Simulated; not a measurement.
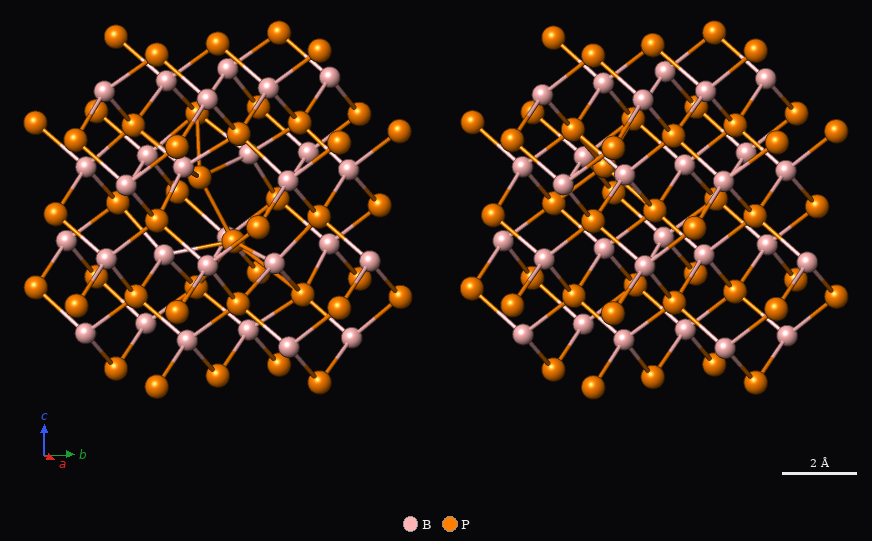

Two geometries of a defect cell of composition B$_{32}$P$_{33}$, drawn at one scale. One is the start of a relaxation, the other its converged end. A ball-and-stick model of the atoms within 5.8 Å of the atom that moves most (axes of the cell of the calculation (origin shifted)), seen slightly off an axis.

These are results of DFT, PBEsol, PAW, plane waves, not measurements. Settings: plane-wave cutoff 420 eV; k-point mesh 1 × 1 × 1; mesh shifted by (0.25, 0.25, 0.25); collinear spin; atoms relaxed in a fixed cell; force threshold 0.03 eV/Å; at most 80 steps.

Which of the two is the end point?

Answer. The left one is the relaxed one. The largest moves, 1.08 Å, are those of P atoms. Largest moves by element: P 1.08 Å, B 0.32 Å. The cell stays as it was. Some distances before and after: B–P 1.967 → 3.288 Å, B–P 2.276 → 3.195 Å, B–P 2.276 → 3.092 Å, P–P 1.967 → 2.780 Å. New bonds form: B–P (2.25 → 1.84 Å). Bonds break: B–P (1.92 → 2.53 Å), B–P (1.97 → 3.29 Å), P–P (1.97 → 2.78 Å). Bond angles that change, for instance: B–P–P 179.4° → 112.7°, P–P–P 111.3° → 155.5°, P–B–P 110.6° → 77.5°. Over 17 geometry steps the energy falls by 6.996 eV per cell of the calculation. Largest force component: 4.1 eV/Å at the start, 0.004 eV/Å at the end. Cost: 21 s on 1 × NVIDIA GB300 Max-Q with 8 threads of Arm Neoverse-V2, peak memory 1.8 GiB.
